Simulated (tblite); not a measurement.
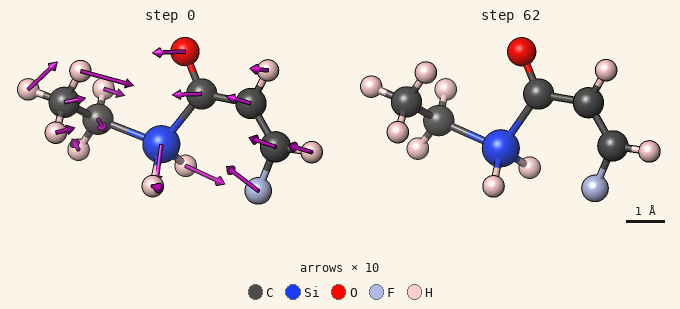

The structure of C5H9FOSi before (left) and after (right) a relaxation, at one scale. The purple arrows give the displacements, magnified 10 times.

The picture is a ball-and-stick view, seen at a tilt.

Computed with tblite 0.8.0, GFN2-xTB geometry optimisation, gas phase. 

### What changed between the two?

The largest moves after the best rigid fit, 0.15 Å, are those of F and H atoms. Largest moves by element: H 0.15 Å, F 0.15 Å, Si 0.11 Å, O 0.10 Å, C 0.09 Å. Some distances before and after: C–Si 1.890 → 1.932 Å, C–H 1.113 → 1.092 Å, H–Si 1.486 → 1.465 Å, C–C 1.511 → 1.527 Å. Among the angles between lasting bonds that change: C–Si–C 112.0° → 106.6°, H–Si–H 106.9° → 111.9°, Si–C–O 116.2° → 120.0°. After 62 geometry steps the energy has fallen by 0.110 eV.

Cost: the GFN2-xTB geometry optimisation behind this (17 atoms in its input) took 1.1 s of wall time on one thread of Intel Xeon at 2.5 GHz, with a peak memory of 0.18 GiB. The host was shared with other jobs, which can slow a run.
